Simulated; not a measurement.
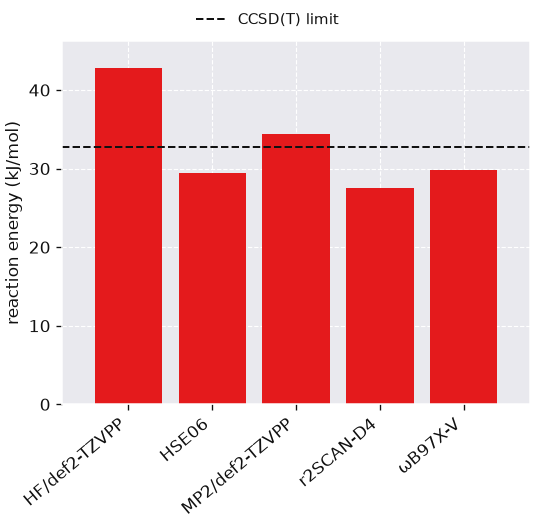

Electronic reaction energy of GaHSeCl₂ ([Cl][Ga]([Cl])[SeH]) + CH₄BF (CBF) → CH₄BFSe (CB(F)[SeH]) + GaHCl₂ ([Cl][GaH][Cl]) (SMILES in brackets) at several levels (functionals in def2-TZVPP unless a basis is named), isolated molecules at PBE0-D4 triple-zeta geometries, minima by their frequencies, no zero-point or thermal terms. The line is frozen-core CCSD(T) at the basis limit (MP2 extrapolated from triple and quadruple zeta, plus CCSD(T) less MP2 in a smaller set). No dispersion term is added to HSE06. The distance of MP2/def2-TZVPP to the limit includes basis error.

Which level comes closest to the line (CCSD(T) limit), and which misses most?

Closest MP2/def2-TZVPP (34.4 kJ/mol), against 32.8 kJ/mol; farthest HF/def2-TZVPP (42.8 kJ/mol).

Give the values.

```csv
level,kJ/mol,less CCSD(T) limit
HF/def2-TZVPP,42.8,10.0
HSE06,29.5,−3.3
MP2/def2-TZVPP,34.4,1.7
r2SCAN-D4,27.6,−5.2
ωB97X-V,29.9,−2.9
CCSD(T) limit,32.8,0.0
```

Note: no scalar relativity up to krypton; outer-core shells are correlated without core-valence functions, which makes the correlated values less sure.
